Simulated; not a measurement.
# C3H5FSe: vertical energies of changing the electron count, by script

Wanted for C3H5FSe: vertical energies of changing the electron count. SMILES: C=C(F)[Se]C.

All numbers are computed with the Python package of the program. Level of theory: PBE0+D4/def2-SVPD.

## Step 1: The system

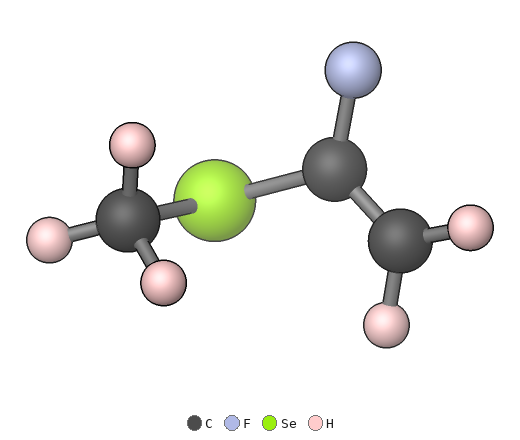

The starting structure, viewed from a chosen angle; carbon dark grey, fluorine light blue, selenium green, hydrogen pink.

The script holds or builds the structure itself.

## Step 2: The script

Contents of ip_c3h5fse.py:

```python
import dft as az

SETTINGS = {
    'basis': 'def2-SVPD',
    'xc': 'pbe0',
    'dispersion': 'd4',
}


def energy(molecule, charge=0, unpaired=0):
    calc = (
        molecule.calculation()
        .basis(gaussian=SETTINGS['basis'])
        .functional(SETTINGS['xc'], dispersion=SETTINGS['dispersion'])
    )
    if charge:
        calc = calc.charge(charge)
    if unpaired:
        calc = calc.spin('collinear', total=unpaired)
    return calc.run().report['free_energy_ev']

geometry_ang = [
    ('C', [0.6126, 1.4021, 0.9312]),
    ('C', [0.1272, 0.2001, 1.1183]),
    ('F', [0.806, -0.6432, 1.8962]),
    ('Se', [-1.4249, -0.3951, 0.2959]),
    ('C', [-0.5335, -1.0585, -1.2812]),
    ('H', [1.4833, 1.8029, 1.3834]),
    ('H', [0.032, 2.1338, 0.2935]),
    ('H', [-1.2174, -1.4856, -1.9828]),
    ('H', [0.2091, -1.8022, -0.916]),
    ('H', [-0.0113, -0.2053, -1.7355]),
]
c3h5fse = az.Crystal.molecule()
for symbol, xyz in geometry_ang:
    c3h5fse = c3h5fse.atom(symbol, xyz)

parent = energy(c3h5fse, 0, 0)
cation = energy(c3h5fse, 1, 1)
print(f'E(N)   = {parent:.5f} eV')
print(f'E(N-1) = {cation:.5f} eV  (1 unpaired)')
print(f'vertical ionisation energy {cation - parent:.3f} eV')
anion = energy(c3h5fse, -1, 1)
print(f'E(N+1) = {anion:.5f} eV  (1 unpaired)')
print(f'vertical electron affinity {parent - anion:.3f} eV' + ('' if anion < parent else ' (unbound in this basis)'))
print(f'fundamental gap IP - EA = {cation + anion - 2 * parent:.3f} eV')
```

## Step 3: The calls as engine input

The engine receives this input (first run):

```yaml
crystal:
  periodic: [false, false, false]
  atoms:
    - { symbol: C, position_ang: [0.6126, 1.4021, 0.9312] }
    - { symbol: C, position_ang: [0.1272, 0.2001, 1.1183] }
    - { symbol: F, position_ang: [0.806, -0.6432, 1.8962] }
    - { symbol: Se, position_ang: [-1.4249, -0.3951, 0.2959] }
    - { symbol: C, position_ang: [-0.5335, -1.0585, -1.2812] }
    - { symbol: H, position_ang: [1.4833, 1.8029, 1.3834] }
    - { symbol: H, position_ang: [0.032, 2.1338, 0.2935] }
    - { symbol: H, position_ang: [-1.2174, -1.4856, -1.9828] }
    - { symbol: H, position_ang: [0.2091, -1.8022, -0.916] }
    - { symbol: H, position_ang: [-0.0113, -0.2053, -1.7355] }
basis:
  gaussian:
    orbitals: def2-SVPD
hamiltonian:
  xc: pbe0
  dispersion: d4
```

## Step 4: Launch

Run with:

```sh
> python ip_c3h5fse.py
```

Log:

```text
E(N)   = -71231.82692 eV
E(N-1) = -71222.96991 eV  (1 unpaired)
vertical ionisation energy 8.857 eV
E(N+1) = -71230.84703 eV  (1 unpaired)
vertical electron affinity -0.980 eV (unbound in this basis)
fundamental gap IP - EA = 9.837 eV
```

Wall time 78 s (1 thread of Arm Neoverse V1, shared host); peak memory 0.72 GiB.

## Step 5: Inputs of later runs

The engine's inputs for the other runs:

Run 2, against run 1:

```diff
@@ -19,0 +20,4 @@
+magnetization:
+  spin_polarized: true
+  initial_magnetization: 1.0
+total_charge: 1.0
```

Run 3, against run 1:

```diff
@@ -19,0 +20,4 @@
+magnetization:
+  spin_polarized: true
+  initial_magnetization: 1.0
+total_charge: -1.0
```

## Step 6: The runs side by side

From the records of these 3 runs:

```
run              system  unpaired or total moment  energy (eV)  <S²>  SCF cycles  CPU time (s)
  1             C3H5FSe                   not set  -71231.8269  0.00          18           7.6
  2  C3H5FSe, charge +1                         1  -71222.9699  0.75          28            22
  3  C3H5FSe, charge -1                         1  -71230.8470  0.75          61            48
```

Totals carry meaning only in balanced differences at one level of theory.

## Step 7: Results

```
                  quantity      value
vertical ionisation energy   8.857 eV
vertical electron affinity  -0.980 eV
             runs compared          3
```

**Reading.** The ionisation energy is a difference of two total energies at the neutral geometry. The added electron isn't bound in this basis, so the negative affinity reflects the basis as much as the molecule. At this unrelaxed geometry removing an electron costs 8.86 eV and an added one is unbound in this basis (by 0.98 eV). Reading the output:
- The geometry is a force-field or estimated start, not a minimum of this method, and the basis set is short of its limit. All parts are taken at fixed geometry, without zero-point energy. At an unrelaxed start these energies can be a whole eV from those at the minimum, and a small affinity can change sign.
- A negative electron affinity means that the anion is unbound here; its size hangs on the basis and tends to about zero as the basis grows, and so does its part in any gap built on it.
